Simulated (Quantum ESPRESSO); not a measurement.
# Dipole at the next field: honeycomb InP, 1 layer

**Set-up.** Quantum ESPRESSO 7.5, RPBE, GBRV ultrasoft, PBE files; sawtooth field along the normal with dipole correction, ions clamped, threshold 1e-9 Ry; cell area 15.425 Å².

```tsv
field (V/Å)	dipole (e Å a cell)
0	0.09034
0.1	0.11778
0.2	0.14511
```

**Question.** What is the dipole at −0.2 V/Å, and what electrostatic thickness 4πα/A follows from the rows?

**Fit.** The slope is (0.14511 − (0.09034))/0.2 = 0.2738 e Å²/V, so 4πα/A = 180.95 × 0.2738/15.425 = 3.21 Å. Linear response gives p = 0.09034 + 0.2738 × (−0.2) = 0.03557 e Å; a parabola through the three rows gives 0.03513.

What the calculation gave: p = 0.03525 e Å. The line misses by 0.6 % of the induced dipole and the parabola by 0.2 %. The response is linear over this range.

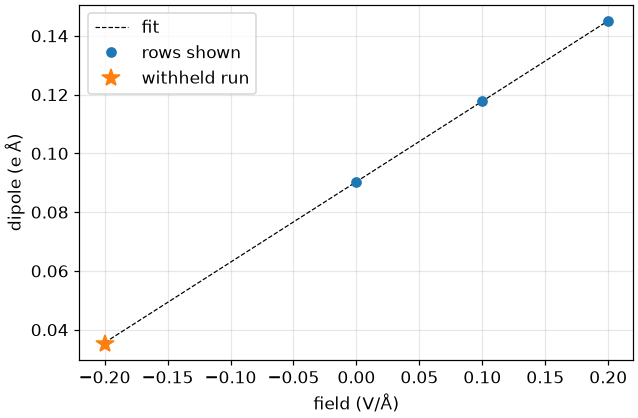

The rows shown, the fit and the withheld run.

**Limits.** Electrons alone respond; local and semilocal functionals tend to overscreen.

Wall times in the study that this comes from, which may hold more runs than are used here (Quantum ESPRESSO's pw.x, SCF, RPBE, InP, 2 atoms, k-mesh 6×6×1, cutoff 40 Ry): 4 runs, 24 to 30 s each, on 2 MPI ranks of Arm Neoverse V1, shared host.

[Logs are printed without paths, hosts, clocks, repeated set-up lines and the standing remarks that a program may print on its own settings, such as how far it seeks lower states.]
